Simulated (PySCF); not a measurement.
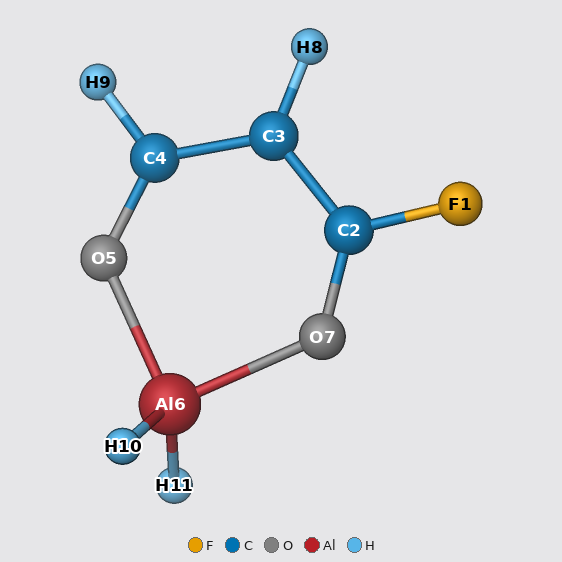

The geometry was computed by an optimisation with PBE0-D3(BJ)/def2-SVP. No frequency run is at hand to confirm it as a minimum. Method: delta-SCF UKS PBE0, pcX-2 on the ionised atom, pcseg-1 elsewhere, spin-free X2C (PySCF 2.14.0).

Give the core-electron binding energies (to vacuum; p and d levels without spin–orbit splitting) of F1 1s, C2 1s, C3 1s, C4 1s, O5 1s, Al6 1s, Al6 2p, O7 1s.

```tsv
atom	level	binding energy (eV)
F1	1s	693.4
C2	1s	295.7
C3	1s	290.9
C4	1s	293.4
O5	1s	538.2
Al6	1s	1565.2
Al6	2p	80.4
O7	1s	538.8
```

Run time: the PySCF run behind this (11 atoms in its input) took 65 s on one thread of Arm Neoverse V1, with a peak memory of 0.62 GiB. The host was shared with other jobs.
